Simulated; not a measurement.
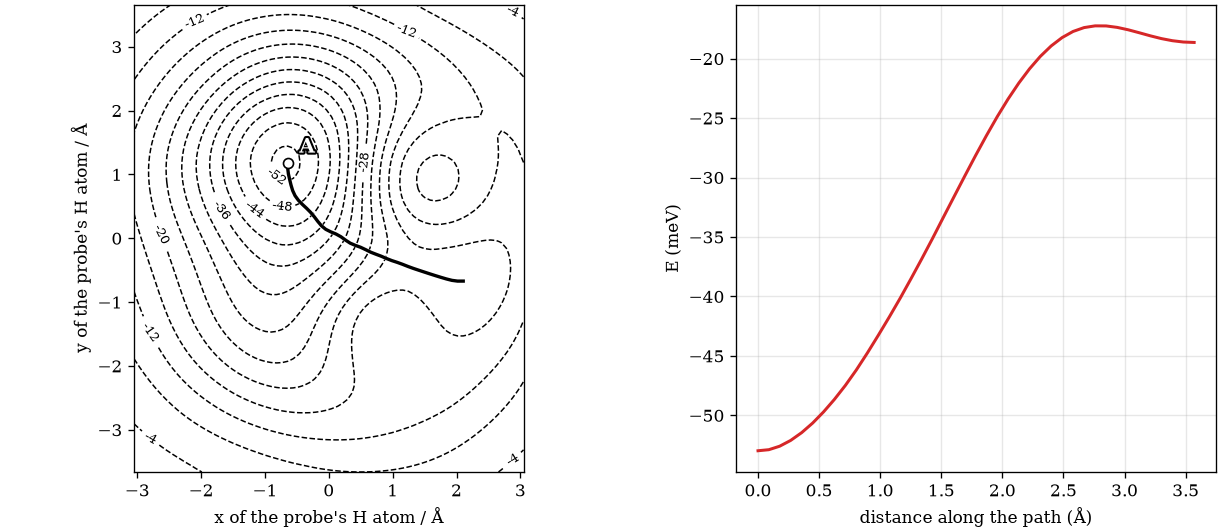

C₂H₅AlO (SMILES C1[CH2][AlH][O]1) with the probe H. 
- The probe is moved over a plane parallel to the molecule's main plane, 2.99 Å above it.
- The first coordinate is: x of the probe's H atom; the second: y of the probe's H atom.
- Nothing is relaxed (molecule and probe rigid).
- The scan uses an 11 × 13 grid.
- Points are written as (first, second).
- Energies: meV, counted from molecule and probe far apart, each relaxed in its own basis (no counterpoise correction).
- Theory: UKS BHLYP-D4/def2-SVP.

The picture shows contour lines labelled in meV, a line along the lowest path, the energy along the path at the right, the start A. Between grid points the surface is interpolated.

> Describe the path and its barrier.

The easiest path leads from the well at (−0.61 Å, 1.22 Å) [nearest 1 Al at 3.00 Å] to the well at about (2.10 Å, −0.67 Å), about 34 meV higher. Its highest point lies about 36 meV above the bottom of the first well on the interpolated surface, at about (1.32 Å, −0.47 Å). Seen from the upper well the barrier is about 1.4 meV. This is the barrier on the constrained surface; relaxing the other coordinates would change it.

Cost: the run behind this (10 atoms in its input) took 15 min (wall time) on one thread of Intel Xeon. Command: `dft run input.yaml --threads 1 --pin off --max-ram 2560MiB --backend cpu --events-out ev --progress --plain --runs-dir out`. The host was shared, so the time is rough. The program was a development build.
